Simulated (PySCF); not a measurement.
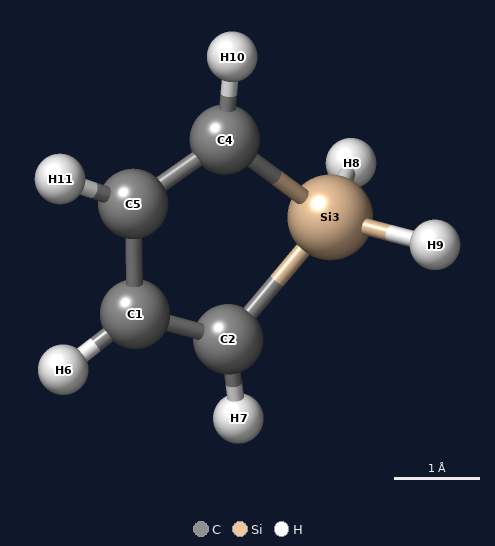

The structure (ball-and-stick view, seen at a tilt; atoms are numbered from 1 in the order of the input).

NMR shielding calculation, with input and output: C$_{4}$H$_{6}$Si

- system: C$_{4}$H$_{6}$Si (silole), SMILES C1=C[SiH2]C=C1
- method: GIAO PBE0/pcSseg-1 NMR shielding, non-relativistic, gas phase (PySCF 2.14.0)

The geometry comes from this level: GFN2-xTB. It belongs to a series of runs on one base structure; here: PBE0/pcSseg-1; level_shift 0.1; aux def2-qzvpp-jkfit. Figures and captions count atoms from 1; the log counts them from 0 in places.

### Input
```
{"job": {"kind": "nmr", "xc": "PBE0", "basis": "pcSseg-1", "pop": true, "scf": {"level_shift": 0.1, "aux": "def2-qzvpp-jkfit"}}, "charge": 0, "multiplicity": 1}
C     -1.026515     0.786195    -0.367752
C      0.213973     1.277436    -0.266473
Si     1.391336    -0.098263     0.264105
C     -0.073783    -1.286896     0.288396
C     -1.185258    -0.629079    -0.061329
H     -1.891228     1.369123    -0.655604
H      0.442303     2.310260    -0.470601
H      1.985309     0.121244     1.583786
H      2.394395    -0.430636    -0.748834
H     -0.079149    -2.335658     0.534501
H     -2.165959    -1.081057    -0.126158
```

The first line tells a small driver script what to run in PySCF; the rest is the geometry in Å.

Command:
```bash
OMP_NUM_THREADS=1 python <driver script> task.json out
```

### Log
```
final grid: 88992 points
cycle   1  E = -445.1066313732  dE =  6.023e-01  |g| = 3.261e-01  |ddm| = 3.034e+00
cycle   2  E = -445.1162801577  dE = -9.649e-03  |g| = 2.835e-01  |ddm| = 5.422e-01
cycle   3  E = -445.1365146943  dE = -2.023e-02  |g| = 2.736e-02  |ddm| = 2.026e-01
cycle   4  E = -445.1366498091  dE = -1.351e-04  |g| = 2.260e-02  |ddm| = 5.841e-02
cycle   5  E = -445.1367818907  dE = -1.321e-04  |g| = 3.364e-03  |ddm| = 1.856e-02
cycle   6  E = -445.1367855282  dE = -3.637e-06  |g| = 1.141e-03  |ddm| = 5.347e-03
cycle   7  E = -445.1367858944  dE = -3.663e-07  |g| = 3.085e-04  |ddm| = 1.385e-03
cycle   8  E = -445.1367859228  dE = -2.844e-08  |g| = 5.987e-05  |ddm| = 4.336e-04
cycle   9  E = -445.1367859246  dE = -1.757e-09  |g| = 9.303e-06  |ddm| = 1.230e-04
cycle  10  E = -445.1367859247  dE = -1.251e-10  |g| = 3.363e-06  |ddm| = 3.198e-05
level shift removed, Fock matrix diagonalised once more
converged SCF energy = -445.1367859247

GIAO shielding tensors (ppm)
atom      isotropic    diamagn.    paramagn.     s11        s22        s33       span
  0 C       30.247     254.383    -224.136    -88.790     38.028    141.504    230.294
  1 C       52.263     259.170    -206.907    -55.770     40.427    172.131    227.901
  2 Si     395.300     880.660    -485.360    331.727    402.195    451.979    120.252
  3 C       52.292     259.168    -206.877    -55.745     40.468    172.152    227.897
  4 C       30.242     254.376    -224.134    -88.776     38.000    141.503    230.280
  5 H       24.361      31.047      -6.685     21.921     23.518     27.645      5.724
  6 H       25.453      30.816      -5.363     24.432     25.266     26.659      2.227
  7 H       27.118      28.415      -1.297     24.047     24.816     32.491      8.444
  8 H       27.117      28.412      -1.295     24.046     24.816     32.490      8.444
  9 H       25.453      30.818      -5.366     24.432     25.266     26.659      2.227
 10 H       24.363      31.049      -6.686     21.924     23.519     27.648      5.723
```

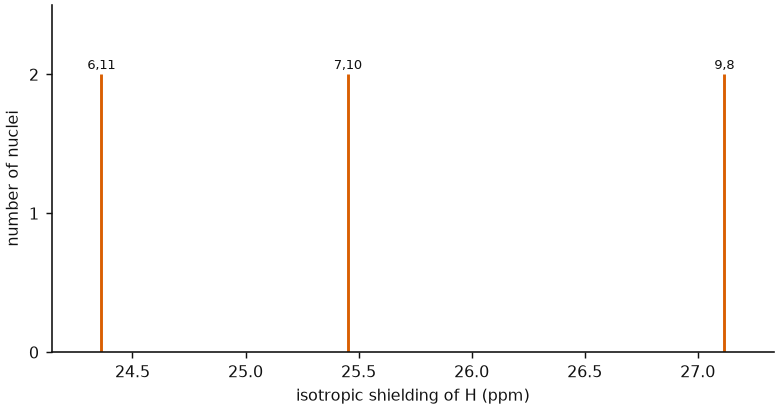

Isotropic shieldings of the hydrogen nuclei in this fixed geometry, labelled by atom number; shielding grows to the right, so chemical shift grows to the left. The least shielded is H6 (24.4 ppm), the most shielded H8 (27.1 ppm).

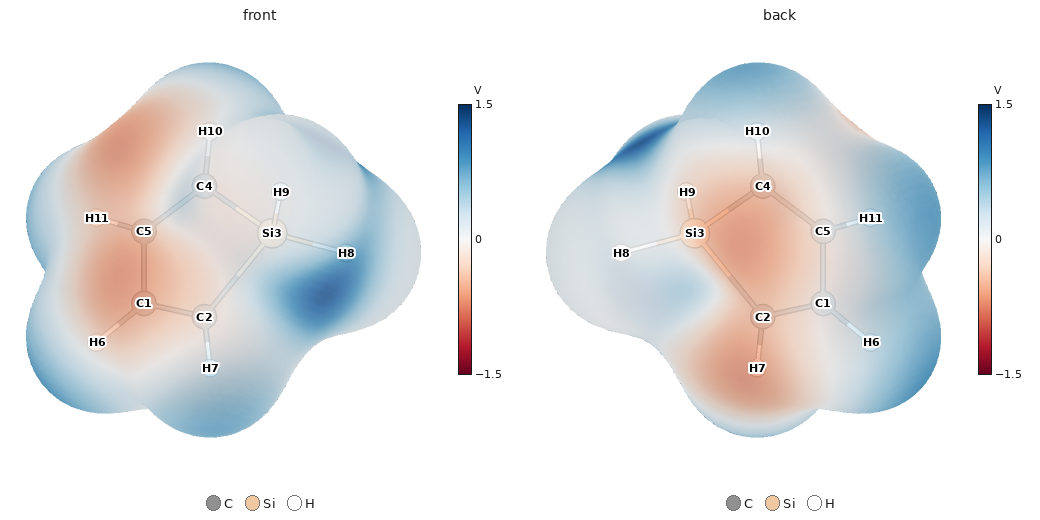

The electrostatic potential painted on the density surface at 0.002 e/bohr³, seen at a tilt and from behind; the colour scale runs from red (negative) to blue (positive). A positive charge is drawn to the negative regions and a negative charge to the positive ones.

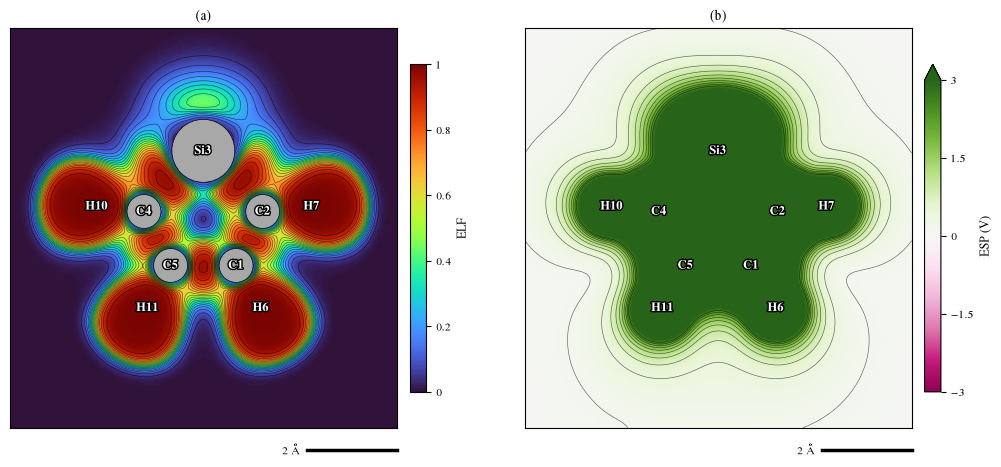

(a) ELF; (b) electrostatic potential on the plane of atoms C1, C2 and H7. Grey discs, where drawn, cover atomic cores. The section cuts through C, Si and H sites. C–C (1.34 Å): the ELF peaks at about 0.90 between the atoms (a double or triple bond). C–Si (1.89 Å): the ELF peaks at about 0.95 between the atoms (localised, shared-pair bonding). C–C (1.46 Å): the ELF peaks at about 0.95 between the atoms, which marks localised, shared-pair bonding. The potential has no marked negative region in this plane.

### Key numbers

- outcome: converged
- total energy: −445.136786 hartree
- HOMO: −6.71 eV
- LUMO: −1.50 eV
- dipole moment: 0.17 D
- isotropic shielding, C: 30.2 to 52.3 ppm
- isotropic shielding, Si: 395.3 ppm
- isotropic shielding, H: 24.4 to 27.1 ppm
- hardware: 1 CPU thread, shared host
- wall time: 13 s
- peak memory: 0.57 GiB

### Notes

Settings chosen away from the usual ones: PBE0/pcSseg-1; level_shift 0.1; aux def2-qzvpp-jkfit.

Hardware used: one thread of Intel Xeon Platinum 8488C. The machine was shared with other jobs.
